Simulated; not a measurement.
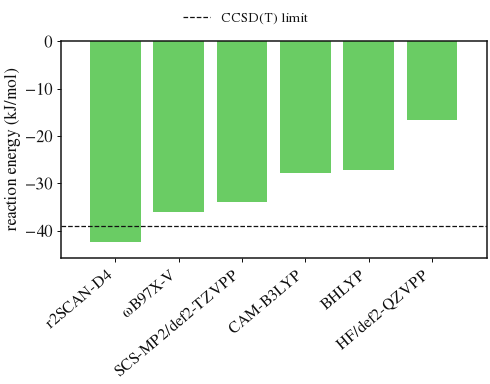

Electronic reaction energy of PNH₄SeS (NP(S)[SeH]) + BH₂Cl (BCl) → BPH₃SeSCl (SP([SeH])BCl) + NH₃ (N) (SMILES in brackets) at several levels (functionals in def2-TZVPP unless a basis is named), isolated molecules at PBE0-D4 triple-zeta geometries, minima by their frequencies, no zero-point or thermal terms. The line is frozen-core CCSD(T) at the basis limit (MP2 extrapolated from triple and quadruple zeta, plus CCSD(T) less MP2 in a smaller set). No dispersion term is added to CAM-B3LYP and BHLYP. The distance of SCS-MP2/def2-TZVPP to the limit includes basis error.

> What do zero-point energy and temperature add?

Zero-point change 4.5 kJ/mol; at 298.15 K and 1 bar the CCSD(T) limit plus thermal terms gives an enthalpy of reaction of −32.4 and a free energy of −29.3 kJ/mol (harmonic PBE0-D4 modes, ideal gas).

> Give the values.

| level | kJ/mol | less CCSD(T) limit |
| --- | --- | --- |
| r2SCAN-D4 | −42.4 | −3.5 |
| ωB97X-V | −36.0 | 3.0 |
| SCS-MP2/def2-TZVPP | −33.9 | 5.0 |
| CAM-B3LYP | −27.8 | 11.2 |
| BHLYP | −27.2 | 11.8 |
| HF/def2-QZVPP | −16.7 | 22.3 |
| CCSD(T) limit | −39.0 | 0.0 |

Caveats: no scalar relativity up to krypton; outer-core shells are correlated without core-valence functions, which makes the correlated values less sure; one conformer of each flexible molecule.
